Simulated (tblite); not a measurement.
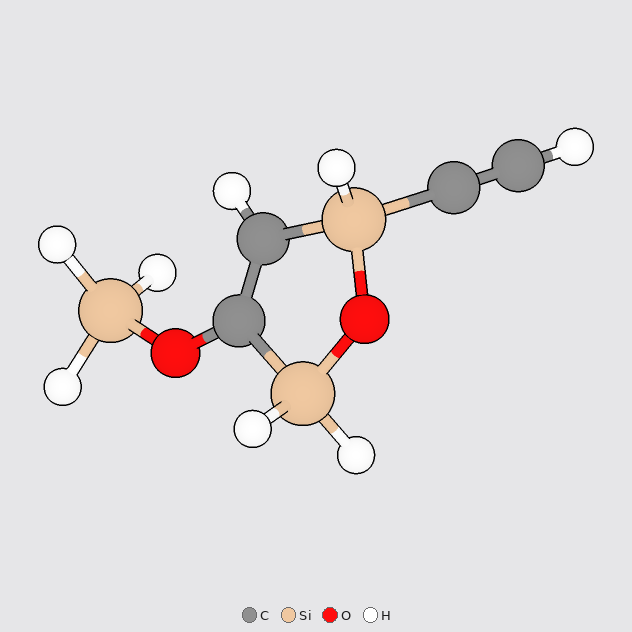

The picture comes from a calculation with tblite.

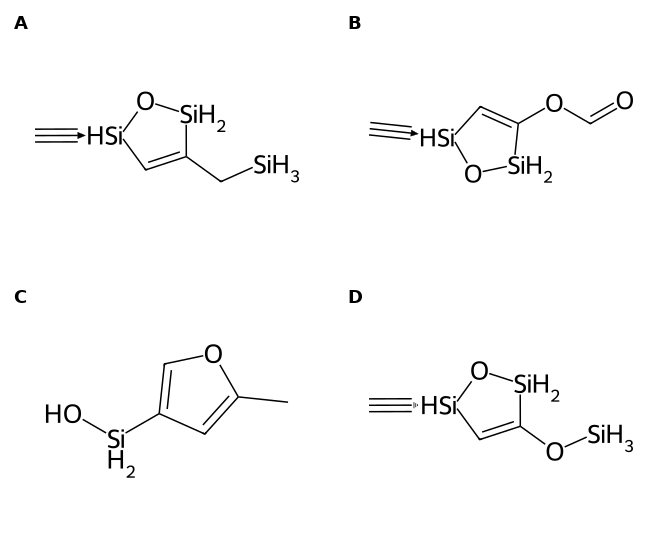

> Which structural formula matches the 3D model?

D, `C#C[Si@H]1C=C(O[SiH3])[SiH2]O1`.

Cost: 4 timed runs behind this (inputs of 16 to 19 atoms) needed 0.9 to 1.8 s of wall time each, on one thread of Arm Neoverse N1. The hosts were shared with other jobs.
